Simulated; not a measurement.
**Molecular dynamics, with input and output: C3H13GaSi (part 1 of 3)**

System: C3H13GaSi.
Method: RKS PBE/def2-SVP.

It belongs to a series of runs on one base structure; here: dynamics from the highest image of the converged band.

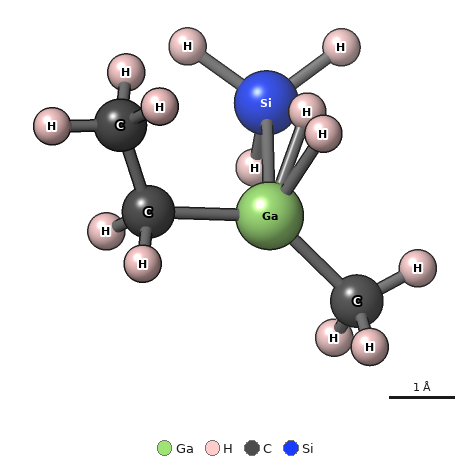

**Figure 1.** The starting structure (ball-and-stick view, seen at a tilt). Sticks mark near contacts.

## Input file
```yaml
crystal:
  periodic: [false, false, false]
  atoms:
    - { symbol: Ga, position_ang: [-0.060393, -0.096333, -0.337837] }
    - { symbol: H, position_ang: [-0.074378, 0.632225, 1.247661] }
    - { symbol: C, position_ang: [1.77978, 0.184618, -1.051437] }
    - { symbol: H, position_ang: [2.030765, -0.690825, -1.687582] }
    - { symbol: H, position_ang: [1.71038, 1.052452, -1.742447] }
    - { symbol: C, position_ang: [2.852388, 0.417097, 0.014989] }
    - { symbol: H, position_ang: [3.859515, 0.552756, -0.435231] }
    - { symbol: H, position_ang: [2.642713, 1.320891, 0.62357] }
    - { symbol: H, position_ang: [2.930614, -0.436977, 0.719845] }
    - { symbol: C, position_ang: [-1.93165, -0.152871, -0.979086] }
    - { symbol: H, position_ang: [-2.621104, -0.333417, -0.131553] }
    - { symbol: H, position_ang: [-2.203001, 0.811042, -1.452882] }
    - { symbol: H, position_ang: [-2.065484, -0.961926, -1.723486] }
    - { symbol: Si, position_ang: [0.216648, -2.386245, 1.024859] }
    - { symbol: H, position_ang: [-0.298363, -3.307764, -0.057629] }
    - { symbol: H, position_ang: [1.661929, -2.737794, 1.273537] }
    - { symbol: H, position_ang: [-0.557731, -2.740072, 2.271799] }
    - { symbol: H, position_ang: [0.031773, -0.512758, 1.346613] }
basis:
  gaussian: { orbitals: def2-SVP }
hamiltonian:
  xc: pbe
md:
  timestep: 0.5
  n_steps: 200
  ensemble: nve
  temperature: 300.0
  initial_velocities: maxwell_boltzmann
  seed: 10363
```

Launch command:
```bash
dft run input.yaml --threads 4 --pin off --max-ram 5120MiB --backend cpu --events-out ev --progress --plain --runs-dir out
```

## What the program printed
```
Engine: dft, aarch64-unknown-linux-gnu
Functional definition: PBE
  parameter kappa = 0.804
  parameter beta = 0.06672455060314922
  exchange = pbe_x(kappa = kappa, mu = beta*pi^2/3)
  correlation = pbe_c(beta = beta)
1779 factors; their error is unknown
mean field evaluation 1: about -63531.0016 eV, gradient 8.6e1 eV
mean field evaluation 2: about -63501.1148 eV, gradient 1.3e2 eV
mean field evaluation 4: about -63547.9507 eV, gradient 1.0e1 eV
mean field evaluation 8: about -63548.2705 eV, gradient 1.5e-1 eV
mean field evaluation 16: about -63548.1799 eV, gradient 4.8e-4 eV
mean field -63548.17986986 eV, -2335.3525357138 hartree, gradient 1.8e-5 eV, S^2 0.000000; 0 other end points of the search recorded, 0 dependent functions left out
the calculation of the forces begins
reference -63548.17991633 eV, -2335.3525374218 hartree; 38, 38 occupied and 119, 119 virtual orbitals, 1779 factors
md step     0: t =     0.00 fs  T =   300.0 K  F+E_penalty+E_count = -63548.17986986 eV  E_kin = 0.620448 eV  conserved = -63547.55942186 eV  (30 SCF iters)
these checks for a lower state are left out or cut short: starts, cluster_reference, orbital_swaps, neighbouring_geometries, increment
1779 factors; their error is unknown
mean field -63548.16748503 eV, -2335.3520805799 hartree, gradient 2.0e-5 eV, S^2 0.000000; 0 other end points of the search recorded, 0 dependent functions left out
the calculation of the forces begins
reference -63548.16753145 eV, -2335.3520822858 hartree; 38, 38 occupied and 119, 119 virtual orbitals, 1779 factors
md step     1: t =     0.50 fs  T =   294.1 K  F+E_penalty+E_count = -63548.16748503 eV  E_kin = 0.608315 eV  conserved = -63547.55916984 eV  (31 SCF iters)
[... from here on the SCF iterations and repeated set-up lines of each step are left out, up to the last step ...]
md step     2: t =     1.00 fs  T =   277.8 K  F+E_penalty+E_count = -63548.13323314 eV  E_kin = 0.574576 eV  conserved = -63547.55865735 eV  (31 SCF iters)
md step     3: t =     1.50 fs  T =   254.8 K  F+E_penalty+E_count = -63548.08494854 eV  E_kin = 0.526929 eV  conserved = -63547.55801980 eV  (31 SCF iters)
md step     4: t =     2.00 fs  T =   229.7 K  F+E_penalty+E_count = -63548.03254150 eV  E_kin = 0.475144 eV  conserved = -63547.55739787 eV  (31 SCF iters)
md step     5: t =     2.50 fs  T =   207.3 K  F+E_penalty+E_count = -63547.98574857 eV  E_kin = 0.428833 eV  conserved = -63547.55691590 eV  (31 SCF iters)
md step     6: t =     3.00 fs  T =   191.2 K  F+E_penalty+E_count = -63547.95213888 eV  E_kin = 0.395476 eV  conserved = -63547.55666335 eV  (31 SCF iters)
md step     7: t =     3.50 fs  T =   183.3 K  F+E_penalty+E_count = -63547.93568653 eV  E_kin = 0.379008 eV  conserved = -63547.55667811 eV  (31 SCF iters)
md step     8: t =     4.00 fs  T =   183.4 K  F+E_penalty+E_count = -63547.93616500 eV  E_kin = 0.379224 eV  conserved = -63547.55694088 eV  (31 SCF iters)
md step     9: t =     4.50 fs  T =   189.6 K  F+E_penalty+E_count = -63547.94946968 eV  E_kin = 0.392092 eV  conserved = -63547.55737773 eV  (31 SCF iters)
md step    10: t =     5.00 fs  T =   198.7 K  F+E_penalty+E_count = -63547.96880173 eV  E_kin = 0.410927 eV  conserved = -63547.55787514 eV  (31 SCF iters)
md step    11: t =     5.50 fs  T =   207.0 K  F+E_penalty+E_count = -63547.98648654 eV  E_kin = 0.428189 eV  conserved = -63547.55829792 eV  (31 SCF iters)
md step    12: t =     6.00 fs  T =   211.6 K  F+E_penalty+E_count = -63547.99612035 eV  E_kin = 0.437607 eV  conserved = -63547.55851382 eV  (31 SCF iters)
md step    13: t =     6.50 fs  T =   210.9 K  F+E_penalty+E_count = -63547.99463982 eV  E_kin = 0.436213 eV  conserved = -63547.55842676 eV  (31 SCF iters)
md step    14: t =     7.00 fs  T =   205.8 K  F+E_penalty+E_count = -63547.98374907 eV  E_kin = 0.425722 eV  conserved = -63547.55802749 eV  (31 SCF iters)
md step    15: t =     7.50 fs  T =   199.5 K  F+E_penalty+E_count = -63547.96995225 eV  E_kin = 0.412518 eV  conserved = -63547.55743419 eV  (31 SCF iters)
md step    16: t =     8.00 fs  T =   196.2 K  F+E_penalty+E_count = -63547.96261580 eV  E_kin = 0.405730 eV  conserved = -63547.55688557 eV  (31 SCF iters)
md step    17: t =     8.50 fs  T =   200.0 K  F+E_penalty+E_count = -63547.97030330 eV  E_kin = 0.413668 eV  conserved = -63547.55663527 eV  (31 SCF iters)
md step    18: t =     9.00 fs  T =   212.8 K  F+E_penalty+E_count = -63547.99694835 eV  E_kin = 0.440140 eV  conserved = -63547.55680833 eV  (31 SCF iters)
md step    19: t =     9.50 fs  T =   233.4 K  F+E_penalty+E_count = -63548.04000569 eV  E_kin = 0.482686 eV  conserved = -63547.55732016 eV  (31 SCF iters)
md step    20: t =    10.00 fs  T =   258.1 K  F+E_penalty+E_count = -63548.09170861 eV  E_kin = 0.533766 eV  conserved = -63547.55794230 eV  (31 SCF iters)
md step    21: t =    10.50 fs  T =   282.4 K  F+E_penalty+E_count = -63548.14251073 eV  E_kin = 0.584064 eV  conserved = -63547.55844632 eV  (31 SCF iters)
md step    22: t =    11.00 fs  T =   302.6 K  F+E_penalty+E_count = -63548.18460798 eV  E_kin = 0.625897 eV  conserved = -63547.55871055 eV  (31 SCF iters)
md step    23: t =    11.50 fs  T =   316.8 K  F+E_penalty+E_count = -63548.21392651 eV  E_kin = 0.655194 eV  conserved = -63547.55873274 eV  (31 SCF iters)
md step    24: t =    12.00 fs  T =   324.8 K  F+E_penalty+E_count = -63548.23028869 eV  E_kin = 0.671706 eV  conserved = -63547.55858278 eV  (31 SCF iters)
md step    25: t =    12.50 fs  T =   327.8 K  F+E_penalty+E_count = -63548.23639326 eV  E_kin = 0.678045 eV  conserved = -63547.55834787 eV  (31 SCF iters)
md step    26: t =    13.00 fs  T =   328.0 K  F+E_penalty+E_count = -63548.23642190 eV  E_kin = 0.678317 eV  conserved = -63547.55810454 eV  (31 SCF iters)
md step    27: t =    13.50 fs  T =   327.3 K  F+E_penalty+E_count = -63548.23479058 eV  E_kin = 0.676890 eV  conserved = -63547.55790066 eV  (31 SCF iters)
md step    28: t =    14.00 fs  T =   327.6 K  F+E_penalty+E_count = -63548.23528500 eV  E_kin = 0.677521 eV  conserved = -63547.55776431 eV  (31 SCF iters)
md step    29: t =    14.50 fs  T =   330.2 K  F+E_penalty+E_count = -63548.24054283 eV  E_kin = 0.682832 eV  conserved = -63547.55771060 eV  (31 SCF iters)
md step    30: t =    15.00 fs  T =   335.6 K  F+E_penalty+E_count = -63548.25176581 eV  E_kin = 0.694016 eV  conserved = -63547.55774932 eV  (31 SCF iters)
md step    31: t =    15.50 fs  T =   343.6 K  F+E_penalty+E_count = -63548.26856020 eV  E_kin = 0.710674 eV  conserved = -63547.55788571 eV  (31 SCF iters)
md step    32: t =    16.00 fs  T =   353.4 K  F+E_penalty+E_count = -63548.28893996 eV  E_kin = 0.730838 eV  conserved = -63547.55810178 eV  (31 SCF iters)
md step    33: t =    16.50 fs  T =   363.3 K  F+E_penalty+E_count = -63548.30971357 eV  E_kin = 0.751376 eV  conserved = -63547.55833746 eV  (31 SCF iters)
md step    34: t =    17.00 fs  T =   371.8 K  F+E_penalty+E_count = -63548.32747657 eV  E_kin = 0.768982 eV  conserved = -63547.55849435 eV  (31 SCF iters)
md step    35: t =    17.50 fs  T =   378.0 K  F+E_penalty+E_count = -63548.34014662 eV  E_kin = 0.781681 eV  conserved = -63547.55846605 eV  (31 SCF iters)
md step    36: t =    18.00 fs  T =   382.1 K  F+E_penalty+E_count = -63548.34851706 eV  E_kin = 0.790312 eV  conserved = -63547.55820547 eV  (31 SCF iters)
md step    37: t =    18.50 fs  T =   386.4 K  F+E_penalty+E_count = -63548.35684592 eV  E_kin = 0.799057 eV  conserved = -63547.55778904 eV  (31 SCF iters)
md step    38: t =    19.00 fs  T =   393.7 K  F+E_penalty+E_count = -63548.37155649 eV  E_kin = 0.814131 eV  conserved = -63547.55742520 eV  (31 SCF iters)
md step    39: t =    19.50 fs  T =   406.5 K  F+E_penalty+E_count = -63548.39802319 eV  E_kin = 0.840664 eV  conserved = -63547.55735923 eV  (30 SCF iters)
md step    40: t =    20.00 fs  T =   425.1 K  F+E_penalty+E_count = -63548.43692884 eV  E_kin = 0.879222 eV  conserved = -63547.55770661 eV  (31 SCF iters)
md step    41: t =    20.50 fs  T =   446.9 K  F+E_penalty+E_count = -63548.48257867 eV  E_kin = 0.924219 eV  conserved = -63547.55835995 eV  (31 SCF iters)
md step    42: t =    21.00 fs  T =   466.8 K  F+E_penalty+E_count = -63548.52454076 eV  E_kin = 0.965492 eV  conserved = -63547.55904858 eV  (31 SCF iters)
md step    43: t =    21.50 fs  T =   479.8 K  F+E_penalty+E_count = -63548.55172717 eV  E_kin = 0.992223 eV  conserved = -63547.55950372 eV  (31 SCF iters)
md step    44: t =    22.00 fs  T =   482.0 K  F+E_penalty+E_count = -63548.55653230 eV  E_kin = 0.996948 eV  conserved = -63547.55958454 eV  (31 SCF iters)
md step    45: t =    22.50 fs  T =   472.8 K  F+E_penalty+E_count = -63548.53711824 eV  E_kin = 0.977818 eV  conserved = -63547.55929975 eV  (31 SCF iters)
md step    46: t =    23.00 fs  T =   453.9 K  F+E_penalty+E_count = -63548.49742765 eV  E_kin = 0.938670 eV  conserved = -63547.55875775 eV  (31 SCF iters)
md step    47: t =    23.50 fs  T =   429.1 K  F+E_penalty+E_count = -63548.44559877 eV  E_kin = 0.887497 eV  conserved = -63547.55810213 eV  (31 SCF iters)
md step    48: t =    24.00 fs  T =   403.4 K  F+E_penalty+E_count = -63548.39170998 eV  E_kin = 0.834234 eV  conserved = -63547.55747615 eV  (31 SCF iters)
md step    49: t =    24.50 fs  T =   381.3 K  F+E_penalty+E_count = -63548.34551138 eV  E_kin = 0.788517 eV  conserved = -63547.55699400 eV  (31 SCF iters)
md step    50: t =    25.00 fs  T =   366.4 K  F+E_penalty+E_count = -63548.31457208 eV  E_kin = 0.757842 eV  conserved = -63547.55673026 eV  (31 SCF iters)
md step    51: t =    25.50 fs  T =   360.9 K  F+E_penalty+E_count = -63548.30306556 eV  E_kin = 0.746354 eV  conserved = -63547.55671161 eV  (31 SCF iters)
md step    52: t =    26.00 fs  T =   364.8 K  F+E_penalty+E_count = -63548.31130822 eV  E_kin = 0.754386 eV  conserved = -63547.55692183 eV  (31 SCF iters)
md step    53: t =    26.50 fs  T =   376.5 K  F+E_penalty+E_count = -63548.33600711 eV  E_kin = 0.778696 eV  conserved = -63547.55731066 eV  (31 SCF iters)
md step    54: t =    27.00 fs  T =   393.2 K  F+E_penalty+E_count = -63548.37107850 eV  E_kin = 0.813275 eV  conserved = -63547.55780364 eV  (31 SCF iters)
md step    55: t =    27.50 fs  T =   411.3 K  F+E_penalty+E_count = -63548.40888303 eV  E_kin = 0.850578 eV  conserved = -63547.55830553 eV  (31 SCF iters)
md step    56: t =    28.00 fs  T =   427.0 K  F+E_penalty+E_count = -63548.44178267 eV  E_kin = 0.883076 eV  conserved = -63547.55870660 eV  (31 SCF iters)
md step    57: t =    28.50 fs  T =   437.6 K  F+E_penalty+E_count = -63548.46389496 eV  E_kin = 0.904995 eV  conserved = -63547.55889972 eV  (31 SCF iters)
md step    58: t =    29.00 fs  T =   441.9 K  F+E_penalty+E_count = -63548.47271965 eV  E_kin = 0.913894 eV  conserved = -63547.55882524 eV  (31 SCF iters)
md step    59: t =    29.50 fs  T =   440.7 K  F+E_penalty+E_count = -63548.46996025 eV  E_kin = 0.911437 eV  conserved = -63547.55852335 eV  (30 SCF iters)
md step    60: t =    30.00 fs  T =   436.4 K  F+E_penalty+E_count = -63548.46077728 eV  E_kin = 0.902625 eV  conserved = -63547.55815215 eV  (31 SCF iters)
md step    61: t =    30.50 fs  T =   432.0 K  F+E_penalty+E_count = -63548.45130502 eV  E_kin = 0.893384 eV  conserved = -63547.55792143 eV  (31 SCF iters)
md step    62: t =    31.00 fs  T =   429.1 K  F+E_penalty+E_count = -63548.44549487 eV  E_kin = 0.887540 eV  conserved = -63547.55795519 eV  (31 SCF iters)
md step    63: t =    31.50 fs  T =   427.9 K  F+E_penalty+E_count = -63548.44322796 eV  E_kin = 0.885015 eV  conserved = -63547.55821284 eV  (31 SCF iters)
md step    64: t =    32.00 fs  T =   426.7 K  F+E_penalty+E_count = -63548.44090767 eV  E_kin = 0.882385 eV  conserved = -63547.55852313 eV  (31 SCF iters)
md step    65: t =    32.50 fs  T =   423.2 K  F+E_penalty+E_count = -63548.43397447 eV  E_kin = 0.875260 eV  conserved = -63547.55871459 eV  (31 SCF iters)
md step    66: t =    33.00 fs  T =   416.2 K  F+E_penalty+E_count = -63548.41952831 eV  E_kin = 0.860820 eV  conserved = -63547.55870865 eV  (31 SCF iters)
md step    67: t =    33.50 fs  T =   405.7 K  F+E_penalty+E_count = -63548.39765567 eV  E_kin = 0.839136 eV  conserved = -63547.55851950 eV  (31 SCF iters)
md step    68: t =    34.00 fs  T =   393.1 K  F+E_penalty+E_count = -63548.37129791 eV  E_kin = 0.813083 eV  conserved = -63547.55821463 eV  (32 SCF iters)
md step    69: t =    34.50 fs  T =   380.7 K  F+E_penalty+E_count = -63548.34524699 eV  E_kin = 0.787375 eV  conserved = -63547.55787226 eV  (32 SCF iters)
md step    70: t =    35.00 fs  T =   371.0 K  F+E_penalty+E_count = -63548.32488780 eV  E_kin = 0.767321 eV  conserved = -63547.55756665 eV  (32 SCF iters)
md step    71: t =    35.50 fs  T =   366.3 K  F+E_penalty+E_count = -63548.31496736 eV  E_kin = 0.757601 eV  conserved = -63547.55736656 eV  (32 SCF iters)
md step    72: t =    36.00 fs  T =   368.0 K  F+E_penalty+E_count = -63548.31847853 eV  E_kin = 0.761152 eV  conserved = -63547.55732658 eV  (32 SCF iters)
md step    73: t =    36.50 fs  T =   376.3 K  F+E_penalty+E_count = -63548.33580049 eV  E_kin = 0.778328 eV  conserved = -63547.55747237 eV  (32 SCF iters)
md step    74: t =    37.00 fs  T =   390.0 K  F+E_penalty+E_count = -63548.36432864 eV  E_kin = 0.806543 eV  conserved = -63547.55778603 eV  (32 SCF iters)
md step    75: t =    37.50 fs  T =   406.4 K  F+E_penalty+E_count = -63548.39879250 eV  E_kin = 0.840587 eV  conserved = -63547.55820597 eV  (31 SCF iters)
md step    76: t =    38.00 fs  T =   422.4 K  F+E_penalty+E_count = -63548.43226557 eV  E_kin = 0.873627 eV  conserved = -63547.55863818 eV  (31 SCF iters)
md step    77: t =    38.50 fs  T =   434.5 K  F+E_penalty+E_count = -63548.45767890 eV  E_kin = 0.898705 eV  conserved = -63547.55897398 eV  (32 SCF iters)
md step    78: t =    39.00 fs  T =   440.2 K  F+E_penalty+E_count = -63548.46954748 eV  E_kin = 0.910438 eV  conserved = -63547.55910927 eV  (32 SCF iters)
md step    79: t =    39.50 fs  T =   438.4 K  F+E_penalty+E_count = -63548.46559508 eV  E_kin = 0.906623 eV  conserved = -63547.55897172 eV  (31 SCF iters)
md step    80: t =    40.00 fs  T =   430.0 K  F+E_penalty+E_count = -63548.44787161 eV  E_kin = 0.889322 eV  conserved = -63547.55854940 eV  (32 SCF iters)
md step    81: t =    40.50 fs  T =   418.2 K  F+E_penalty+E_count = -63548.42284094 eV  E_kin = 0.864908 eV  conserved = -63547.55793310 eV  (32 SCF iters)
md step    82: t =    41.00 fs  T =   407.4 K  F+E_penalty+E_count = -63548.39989731 eV  E_kin = 0.842579 eV  conserved = -63547.55731822 eV  (31 SCF iters)
md step    83: t =    41.50 fs  T =   402.0 K  F+E_penalty+E_count = -63548.38835422 eV  E_kin = 0.831421 eV  conserved = -63547.55693279 eV  (31 SCF iters)
md step    84: t =    42.00 fs  T =   404.7 K  F+E_penalty+E_count = -63548.39399518 eV  E_kin = 0.837077 eV  conserved = -63547.55691857 eV  (31 SCF iters)
md step    85: t =    42.50 fs  T =   415.7 K  F+E_penalty+E_count = -63548.41695252 eV  E_kin = 0.859703 eV  conserved = -63547.55724944 eV  (31 SCF iters)
md step    86: t =    43.00 fs  T =   432.4 K  F+E_penalty+E_count = -63548.45209097 eV  E_kin = 0.894332 eV  conserved = -63547.55775867 eV  (31 SCF iters)
md step    87: t =    43.50 fs  T =   451.2 K  F+E_penalty+E_count = -63548.49148367 eV  E_kin = 0.933232 eV  conserved = -63547.55825137 eV  (31 SCF iters)
md step    88: t =    44.00 fs  T =   468.4 K  F+E_penalty+E_count = -63548.52738262 eV  E_kin = 0.968784 eV  conserved = -63547.55859903 eV  (31 SCF iters)
md step    89: t =    44.50 fs  T =   481.3 K  F+E_penalty+E_count = -63548.55426120 eV  E_kin = 0.995497 eV  conserved = -63547.55876456 eV  (31 SCF iters)
md step    90: t =    45.00 fs  T =   488.7 K  F+E_penalty+E_count = -63548.56950196 eV  E_kin = 1.010732 eV  conserved = -63547.55876998 eV  (31 SCF iters)
```

A run of the PBE/def2-SVP dynamics calculation behind this (18 atoms in its input) needed 8.5 min of wall time on 4 threads of Arm Neoverse V1, with a peak memory of 0.19 GiB. The host was shared, and the program was a development build.
